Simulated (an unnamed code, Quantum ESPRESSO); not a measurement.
# honeycomb InP, 3 layers, AB stacking in an electric field, part 3 of 6

How does honeycomb InP, 3 layers, AB stacking respond to a gate-like field without added charge?

Quantum ESPRESSO 7.5; plane-wave DFT, vdW-DF-cx, GBRV ultrasoft pseudopotentials made under PBE; geometry and cross-check by the unnamed code with PAW datasets.

So far. Step 3 (Ground state: no field): The run needed 21 iterations to bring the estimated error under 1e-09 Ry; the largest force on any atom, held or free, is 0.03 eV/Å. Step 4 (Electrostatic potential): The vacuum is flat to 0.4 meV/Å, so its level is well defined. Inside the slab the curve depends on the local part of the pseudopotentials; only the vacuum level has a meaning of its own.

## (5) Band structure: no field

The density is frozen and the levels are solved along a path.

Input file f0.bands.in:

```
&control
  prefix = 'f0.bands'
  outdir = './out'
  pseudo_dir = './pseudo'
  calculation = 'bands'
  tefield = .true.
  dipfield = .true.
/
&system
  ibrav = 0
  nat = 6
  ntyp = 2
  ecutwfc = 40
  ecutrho = 200
  input_dft = 'vdw-df-cx'
  occupations = 'smearing'
  smearing = 'fd'
  degauss = 0.004
  edir = 3
  emaxpos = 0.97
  eopreg = 0.04
  eamp = 0.0
  nbnd = 33
/
&electrons
  conv_thr = 1e-07
  mixing_beta = 0.4
  electron_maxstep = 120
  mixing_mode = 'local-TF'
/
ATOMIC_SPECIES
  P   30.9738  p_pbe_v1.5.uspp.F.UPF
  In  114.8180  in_pbe_v1.4.uspp.F.UPF
CELL_PARAMETERS angstrom
  4.20074492351059 0.00000000000000 -0.00000000000000
  -2.10037246175530 3.63795181857869 -0.00000000000000
  -0.00000000000000 -0.00000000000000 25.10000000000000
ATOMIC_POSITIONS crystal
  P   0.666666666667 0.333333333333 0.352932631172
  In  0.333333333333 0.666666666667 0.376196406879
  P   -0.000000000000 -0.000000000000 0.485324009027
  In  0.666666666667 0.333333333333 0.513486295188
  P   0.666666666667 0.333333333333 0.623512368402
  In  0.333333333333 0.666666666667 0.648548289332
K_POINTS crystal_b
4
  0.0000000000 0.0000000000 0.0000000000 14
  0.5000000000 0.0000000000 0.0000000000 14
  0.3333333333 0.3333333333 0.0000000000 14
  0.0000000000 0.0000000000 0.0000000000 1
```

Launch:

```sh
cp -r out/f0.save out/f0.bands.save
cp out/f0.xml out/f0.bands.xml
OMP_NUM_THREADS=1 mpirun -n 4 pw.x -nk 4 -in f0.bands.in > f0.bands.out
```

What it wrote:

```text
[banner, memory and clock lines left out]
Program PWSCF v.7.5 starts

          URL

     Presently no symmetry can be used with electric field

     IMPORTANT: XC functional enforced from input :
     Exchange-correlation= VDW-DF-CX
                           (   1   4  27   0   1   0   0)
     Any further DFT definition will be discarded
     Please, verify this is what you really want

     Atomic positions and unit cell read from directory:
     ./out/f0.bands.save/

     G-vector sticks info

     bravais-lattice index     =            0
     lattice parameter (alat)  =       7.9383  a.u.
     unit-cell volume          =    2588.5322 (a.u.)^3
     number of atoms/cell      =            6
     number of atomic types    =            2
     number of electrons       =        54.00
     number of Kohn-Sham states=           33
     kinetic-energy cutoff     =      40.0000  Ry
     charge density cutoff     =     200.0000  Ry
     Exchange-correlation= VDW-DF-CX
                           (   1   4  27   0   1   0   0)

     celldm(1)=   7.938257  celldm(2)=   0.000000  celldm(3)=   0.000000
     celldm(4)=   0.000000  celldm(5)=   0.000000  celldm(6)=   0.000000

     crystal axes: (cart. coord. in units of alat)
               a(1) = (   1.000000   0.000000  -0.000000 )
               a(2) = (  -0.500000   0.866025  -0.000000 )
               a(3) = (  -0.000000  -0.000000   5.975131 )

     reciprocal axes: (cart. coord. in units 2 pi/alat)
               b(1) = (  1.000000  0.577350  0.000000 )
               b(2) = (  0.000000  1.154701  0.000000 )
               b(3) = (  0.000000  0.000000  0.167360 )

     PseudoPot. # 1 for P  read from file:
     ./pseudo/p_pbe_v1.5.uspp.F.UPF
     Pseudo is Ultrasoft + core correction, Zval =  5.0
     Generated by new atomic code, or converted to UPF format
     Using radial grid of  903 points,  6 beta functions with:
                l(1) =   0
                l(2) =   0
                l(3) =   1
                l(4) =   1
                l(5) =   2
                l(6) =   2
     Q(r) pseudized with  8 coefficients,  rinner =    1.300   1.300   1.300
                                                       1.300   1.300

     PseudoPot. # 2 for In read from file:
     ./pseudo/in_pbe_v1.4.uspp.F.UPF
     Pseudo is Ultrasoft + core correction, Zval = 13.0
     Generated by new atomic code, or converted to UPF format
     Using radial grid of  889 points,  6 beta functions with:
                l(1) =   0
                l(2) =   0
                l(3) =   1
                l(4) =   1
                l(5) =   2
                l(6) =   2
     Q(r) pseudized with  6 coefficients,  rinner =    1.400   1.400   1.400
                                                       1.400   1.400

     atomic species   valence    mass     pseudopotential
     P                 5.00    30.97380     P ( 1.00)
     In               13.00   114.81800     In( 1.00)

     No symmetry found

   Cartesian axes

     site n.     atom                  positions (alat units)
         1        P      tau(   1) = (   0.5000000   0.2886751   2.1088186  )
         2        In     tau(   2) = (  -0.0000000   0.5773503   2.2478227  )
         3        P      tau(   3) = (   0.0000000  -0.0000000   2.8998744  )
         4        In     tau(   4) = (   0.5000000   0.2886751   3.0681477  )
         5        P      tau(   5) = (   0.5000000   0.2886751   3.7255679  )
         6        In     tau(   6) = (  -0.0000000   0.5773503   3.8751608  )

     number of k points=    43  Fermi-Dirac smearing, width (Ry)=  0.0040
                       cart. coord. in units 2pi/alat
        k(    1) = (   0.0000000   0.0000000   0.0000000), wk =   0.0465116
        k(    2) = (   0.0357143   0.0206197   0.0000000), wk =   0.0465116
        k(    3) = (   0.0714286   0.0412393   0.0000000), wk =   0.0465116
        k(    4) = (   0.1071429   0.0618590   0.0000000), wk =   0.0465116
        k(    5) = (   0.1428571   0.0824786   0.0000000), wk =   0.0465116
        k(    6) = (   0.1785714   0.1030983   0.0000000), wk =   0.0465116
        k(    7) = (   0.2142857   0.1237179   0.0000000), wk =   0.0465116
        k(    8) = (   0.2500000   0.1443376   0.0000000), wk =   0.0465116
        k(    9) = (   0.2857143   0.1649572   0.0000000), wk =   0.0465116
        k(   10) = (   0.3214286   0.1855769   0.0000000), wk =   0.0465116
        k(   11) = (   0.3571429   0.2061965   0.0000000), wk =   0.0465116
        k(   12) = (   0.3928571   0.2268162   0.0000000), wk =   0.0465116
        k(   13) = (   0.4285714   0.2474358   0.0000000), wk =   0.0465116
        k(   14) = (   0.4642857   0.2680555   0.0000000), wk =   0.0465116
        k(   15) = (   0.5000000   0.2886751   0.0000000), wk =   0.0465116
        k(   16) = (   0.4880952   0.3092948   0.0000000), wk =   0.0465116
        k(   17) = (   0.4761905   0.3299144   0.0000000), wk =   0.0465116
        k(   18) = (   0.4642857   0.3505341   0.0000000), wk =   0.0465116
        k(   19) = (   0.4523810   0.3711537   0.0000000), wk =   0.0465116
        k(   20) = (   0.4404762   0.3917734   0.0000000), wk =   0.0465116
        k(   21) = (   0.4285714   0.4123930   0.0000000), wk =   0.0465116
        k(   22) = (   0.4166667   0.4330127   0.0000000), wk =   0.0465116
        k(   23) = (   0.4047619   0.4536324   0.0000000), wk =   0.0465116
        k(   24) = (   0.3928571   0.4742520   0.0000000), wk =   0.0465116
        k(   25) = (   0.3809524   0.4948717   0.0000000), wk =   0.0465116
        k(   26) = (   0.3690476   0.5154913   0.0000000), wk =   0.0465116
        k(   27) = (   0.3571429   0.5361110   0.0000000), wk =   0.0465116
        k(   28) = (   0.3452381   0.5567306   0.0000000), wk =   0.0465116
        k(   29) = (   0.3333333   0.5773503   0.0000000), wk =   0.0465116
        k(   30) = (   0.3095238   0.5361110   0.0000000), wk =   0.0465116
        k(   31) = (   0.2857143   0.4948717   0.0000000), wk =   0.0465116
        k(   32) = (   0.2619048   0.4536324   0.0000000), wk =   0.0465116
        k(   33) = (   0.2380952   0.4123930   0.0000000), wk =   0.0465116
        k(   34) = (   0.2142857   0.3711537   0.0000000), wk =   0.0465116
        k(   35) = (   0.1904762   0.3299144   0.0000000), wk =   0.0465116
        k(   36) = (   0.1666667   0.2886751   0.0000000), wk =   0.0465116
        k(   37) = (   0.1428571   0.2474358   0.0000000), wk =   0.0465116
        k(   38) = (   0.1190476   0.2061965   0.0000000), wk =   0.0465116
        k(   39) = (   0.0952381   0.1649572   0.0000000), wk =   0.0465116
        k(   40) = (   0.0714286   0.1237179   0.0000000), wk =   0.0465116
[...]
-9.0714  -8.6015  -6.6081  -5.6686  -5.0919  -3.9072  -2.9199  -2.4960
    -2.3256  -0.7863  -0.1712   0.3823   1.8413   2.5933   3.0779   4.0485
     4.0796

          k = 0.3929 0.4743 0.0000 ( 11090 PWs)   bands (ev):

   -15.4190 -15.2727 -15.2645 -15.1976 -15.1606 -14.3243 -14.2140 -14.1836
   -14.1169 -14.0850 -13.9693 -13.8468 -13.8270 -13.7668 -13.7269 -10.3272
    -9.0423  -8.5768  -6.6104  -5.6555  -5.1115  -4.0290  -3.0062  -2.4920
    -2.4694  -0.7390  -0.1406   0.3594   1.8833   2.7986   3.1186   3.9824
     4.3179

          k = 0.3810 0.4949 0.0000 ( 11086 PWs)   bands (ev):

   -15.4176 -15.2725 -15.2650 -15.1967 -15.1624 -14.3227 -14.2142 -14.1843
   -14.1154 -14.0870 -13.9673 -13.8471 -13.8277 -13.7660 -13.7286 -10.3019
    -9.0144  -8.5534  -6.6155  -5.6452  -5.1335  -4.1334  -3.0782  -2.6158
    -2.4602  -0.6970  -0.1126   0.3322   1.9093   2.8832   3.2617   3.9059
     4.5604

          k = 0.3690 0.5155 0.0000 ( 11098 PWs)   bands (ev):

   -15.4166 -15.2722 -15.2655 -15.1959 -15.1639 -14.3214 -14.2143 -14.1849
   -14.1141 -14.0888 -13.9657 -13.8472 -13.8283 -13.7652 -13.7300 -10.2792
    -8.9893  -8.5328  -6.6229  -5.6387  -5.1557  -4.2171  -3.1323  -2.7263
    -2.4396  -0.6616  -0.0889   0.3050   1.9220   2.8990   3.4240   3.8628
     4.7938

          k = 0.3571 0.5361 0.0000 ( 11086 PWs)   bands (ev):

   -15.4158 -15.2718 -15.2660 -15.1952 -15.1651 -14.3205 -14.2144 -14.1853
   -14.1129 -14.0903 -13.9646 -13.8472 -13.8287 -13.7646 -13.7310 -10.2608
    -8.9689  -8.5163  -6.6311  -5.6361  -5.1753  -4.2778  -3.1687  -2.8083
    -2.4213  -0.6349  -0.0712   0.2821   1.9254   2.8998   3.5136   3.8794
     4.9988

          k = 0.3452 0.5567 0.0000 ( 11112 PWs)   bands (ev):

   -15.4155 -15.2714 -15.2664 -15.1948 -15.1659 -14.3200 -14.2144 -14.1856
   -14.1122 -14.0913 -13.9640 -13.8471 -13.8290 -13.7643 -13.7317 -10.2485
    -8.9552  -8.5054  -6.6380  -5.6366  -5.1891  -4.3141  -3.1897  -2.8579
    -2.4085  -0.6184  -0.0607   0.2672   1.9239   2.8982   3.5349   3.9243
     5.1416

          k = 0.3333 0.5774 0.0000 ( 11112 PWs)   bands (ev):

   -15.4153 -15.2713 -15.2666 -15.1946 -15.1661 -14.3199 -14.2144 -14.1856
   -14.1119 -14.0916 -13.9638 -13.8471 -13.8291 -13.7641 -13.7319 -10.2440
    -8.9503  -8.5015  -6.6410  -5.6375  -5.1942  -4.3261  -3.1967  -2.8741
    -2.4037  -0.6129  -0.0574   0.2622   1.9224   2.8973   3.5363   3.9434
     5.1972

          k = 0.3095 0.5361 0.0000 ( 11104 PWs)   bands (ev):

   -15.4156 -15.2721 -15.2659 -15.1952 -15.1653 -14.3203 -14.2145 -14.1853
   -14.1128 -14.0905 -13.9644 -13.8474 -13.8287 -13.7646 -13.7312 -10.2648
    -8.9732  -8.5189  -6.6233  -5.6251  -5.1694  -4.2815  -3.1656  -2.8184
    -2.4261  -0.6325  -0.0690   0.2798   1.9375   2.9027   3.5318   3.8927
     4.9933

          k = 0.2857 0.4949 0.0000 ( 11112 PWs)   bands (ev):

   -15.4161 -15.2743 -15.2644 -15.1965 -15.1636 -14.3212 -14.2152 -14.1846
   -14.1148 -14.0884 -13.9657 -13.8486 -13.8277 -13.7657 -13.7297 -10.3318
    -9.0465  -8.5738  -6.5568  -5.5664  -5.0857  -4.1591  -3.0651  -2.6829
    -2.4916  -0.6873  -0.0938   0.3227   1.9990   2.9208   3.4578   3.8478
     4.7158

          k = 0.2619 0.4536 0.0000 ( 11074 PWs)   bands (ev):

   -15.4159 -15.2772 -15.2631 -15.1979 -15.1621 -14.3217 -14.2165 -14.1838
   -14.1166 -14.0866 -13.9669 -13.8505 -13.8265 -13.7668 -13.7285 -10.4445
    -9.1685  -8.6663  -6.4283  -5.4414  -4.9327  -3.9766  -2.8966  -2.6416
    -2.4500  -0.7839  -0.1042   0.3743   2.1143   2.9508   3.2872   3.8312
     4.5141

          k = 0.2381 0.4124 0.0000 ( 11076 PWs)   bands (ev):

   -15.4147 -15.2805 -15.2625 -15.1989 -15.1618 -14.3215 -14.2183 -14.1833
   -14.1180 -14.0860 -13.9676 -13.8529 -13.8257 -13.7675 -13.7285 -10.5939
    -9.3285  -8.7916  -6.2339  -5.2475  -4.7087  -3.7502  -2.7722  -2.6712
    -2.2237  -0.9253  -0.0863   0.4250   2.2720   2.9797   3.0933   3.7259
     4.3751

          k = 0.2143 0.3712 0.0000 ( 11068 PWs)   bands (ev):

   -15.4124 -15.2839 -15.2628 -15.1992 -15.1632 -14.3204 -14.2203 -14.1836
   -14.1186 -14.0868 -13.9674 -13.8555 -13.8258 -13.7676 -13.7300 -10.7663
    -9.5111  -8.9404  -5.9790  -4.9960  -4.4208  -3.4946  -2.9033  -2.4046
    -1.9710  -1.0885  -0.0639   0.4808   2.4468   2.8601   3.0462   3.5447
     4.1312

          k = 0.1905 0.3299 0.0000 ( 11064 PWs)   bands (ev):

   -15.4088 -15.2872 -15.2644 -15.1988 -15.1660 -14.3186 -14.2221 -14.1849
   -14.1182 -14.0889 -13.9664 -13.8578 -13.8270 -13.7670 -13.7329 -10.9480
    -9.7016  -9.1013  -5.6773  -4.7076  -4.0826  -3.2299  -2.9841  -2.1101
    -1.7338  -1.2244  -0.0700   0.5531   2.5498   2.7227   3.0583   3.3510
     3.8738

          k = 0.1667 0.2887 0.0000 ( 11056 PWs)   bands (ev):

   -15.4046 -15.2902 -15.2671 -15.1978 -15.1697 -14.3166 -14.2233 -14.1874
   -14.1172 -14.0918 -13.9651 -13.8597 -13.8295 -13.7657 -13.7368 -11.1273
    -9.8880  -9.2633  -5.3537  -4.4113  -3.7141  -3.0463  -2.8838  -1.8088
    -1.6238  -1.2044  -0.1148   0.6386   2.3965   2.7663   3.0608   3.1620
     3.6623

          k = 0.1429 0.2474 0.0000 ( 11038 PWs)   bands (ev):

   -15.4000 -15.2926 -15.2711 -15.1961 -15.1740 -14.3149 -14.2234 -14.1911
   -14.1154 -14.0951 -13.9639 -13.8607 -13.8333 -13.7639 -13.7410 -11.2954
   -10.0615  -9.4173  -5.0533  -4.1292  -3.3413  -2.8759  -2.6236  -1.7036
    -1.4731  -0.9958  -0.1871   0.7179   2.1775   2.7509   2.9482   3.0876
     3.4961

          k = 0.1190 0.2062 0.0000 ( 11026 PWs)   bands (ev):

   -15.3960 -15.2943 -15.2760 -15.1942 -15.1780 -14.3140 -14.2224 -14.1956
   -14.1133 -14.0983 -13.9633 -13.8608 -13.8381 -13.7617 -13.7450 -11.4458
   -10.2158  -9.5563  -4.8424  -3.8314  -2.9798  -2.5842  -2.3613  -1.7192
    -1.1887  -0.7512  -0.2706   0.7672   1.9370   2.6574   2.7277   3.0786
     3.3663

          k = 0.0952 0.1650 0.0000 ( 11002 PWs)   bands (ev):

   -15.3929 -15.2949 -15.2812 -15.1921 -15.1814 -14.3142 -14.2202 -14.2005
   -14.1110 -14.1009 -13.9635 -13.8599 -13.8432 -13.7593 -13.7483 -11.5738
   -10.3464  -9.6754  -4.7490  -3.4746  -2.6601  -2.2706  -2.1140  -1.5768
    -0.9344  -0.5263  -0.3501   0.7596   1.6853   2.4294   2.5324   3.0510
     3.3036

          k = 0.0714 0.1237 0.0000 ( 11004 PWs)   bands (ev):

   -15.3911 -15.2947 -15.2860 -15.1902 -15.1841 -14.3153 -14.2174 -14.2051
   -14.1089 -14.1031 -13.9644 -13.8585 -13.8481 -13.7572 -13.7509 -11.6762
   -10.4506  -9.7710  -4.7316  -3.1012  -2.4470  -2.0100  -1.8370  -1.2275
    -0.7302  -0.4346  -0.3195   0.6626   1.4477   2.1446   2.2566   3.0573
     3.3073

          k = 0.0476 0.0825 0.0000 ( 10952 PWs)   bands (ev):

   -15.3904 -15.2939 -15.2897 -15.1886 -15.1859 -14.3166 -14.2146 -14.2088
   -14.1071 -14.1044 -13.9657 -13.8568 -13.8519 -13.7554 -13.7526 -11.7507
   -10.5261  -9.8407  -4.7430  -2.8397  -2.2230  -1.8460  -1.5112  -0.7990
    -0.5931  -0.4472  -0.1838   0.4673   1.2464   1.8519   1.9186   3.0907
     3.3465

          k = 0.0238 0.0412 0.0000 ( 10940 PWs)   bands (ev):

   -15.3903 -15.2932 -15.2921 -15.1876 -15.1869 -14.3178 -14.2127 -14.2112
   -14.1059 -14.1053 -13.9668 -13.8556 -13.8543 -13.7543 -13.7536 -11.7960
   -10.5720  -9.8831  -4.7574  -2.7481  -1.9087  -1.7544  -1.3055  -0.5408
    -0.5188  -0.2586  -0.1022   0.2480   1.0736   1.5043   1.7188   3.1086
     3.4042

          k = 0.0000 0.0000 0.0000 ( 10925 PWs)   bands (ev):

   -15.3903 -15.2928 -15.2928 -15.1873 -15.1873 -14.3182 -14.2119 -14.2119
   -14.1055 -14.1055 -13.9672 -13.8552 -13.8552 -13.7539 -13.7539 -11.8111
   -10.5873  -9.8974  -4.7633  -2.7308  -1.7244  -1.7244  -1.2892  -0.4817
    -0.4817  -0.0775  -0.0775   0.1429   0.9870   1.3243   1.6590   3.1109
     3.4339

     XML data file, pseudopotentials, collected wavefunctions

Note: The following floating-point exceptions are signalling: IEEE_UNDERFLOW_FLAG
Note: The following floating-point exceptions are signalling: IEEE_UNDERFLOW_FLAG
Note: The following floating-point exceptions are signalling: IEEE_UNDERFLOW_FLAG
Note: The following floating-point exceptions are signalling: IEEE_UNDERFLOW_FLAG
[key lines of the parts left out:]
Dipole field          0.0019 Ry au,
```

Read from the output:

```
valence top, on the run's zero       : -0.05736 eV
conduction bottom, on the run's zero : 0.1429 eV
gap by band count                    : 0.2003 eV
```

Band numbers count within the set of bands kept for display. The electronic bands at the labelled points (eV, zero at the highest filled level of the SCF mesh; v1 is the highest filled band, c1 the lowest empty one):

```csv
point,v4,v3,v2,v1,c1,c2,c3,c4
Γ,-0.42,-0.42,-0.02,-0.02,0.20,1.04,1.38,1.72
M,-1.79,-1.19,-1.17,-0.30,0.37,1.20,1.38,2.75
K,-2.82,-2.35,-0.56,0.00,0.32,1.98,2.95,3.59
Γ,-0.42,-0.42,-0.02,-0.02,0.20,1.04,1.38,1.72
```

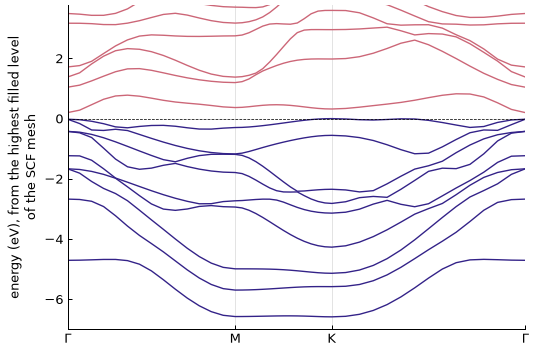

Electronic bands along the path; lines of filled and empty bands in two colours.

An edge by band count lies at the Fermi level or within reach of the smearing, so that band is partly filled.

Along this path the valence top lies at K and the conduction bottom at Γ. The valence levels at K and Γ lie only 0.02 eV apart, so strain, functional or spin-orbit coupling can change their order.

[end of part 3 of 6]

[Logs are printed without paths, hosts, clocks, repeated set-up lines and the standing remarks that a program may print on its own settings, such as how far it seeks lower states.]

[Hosts, paths, dates, database ids (printed as entryN), source tags and the programs' standing remarks are cut or masked in the printed files.]

[Maps of the electrostatic potential energy from the unnamed code leave out the sawtooth potential of an applied field or a dipole correction, so their vacuum need not be flat; planar profiles and work functions include it.]
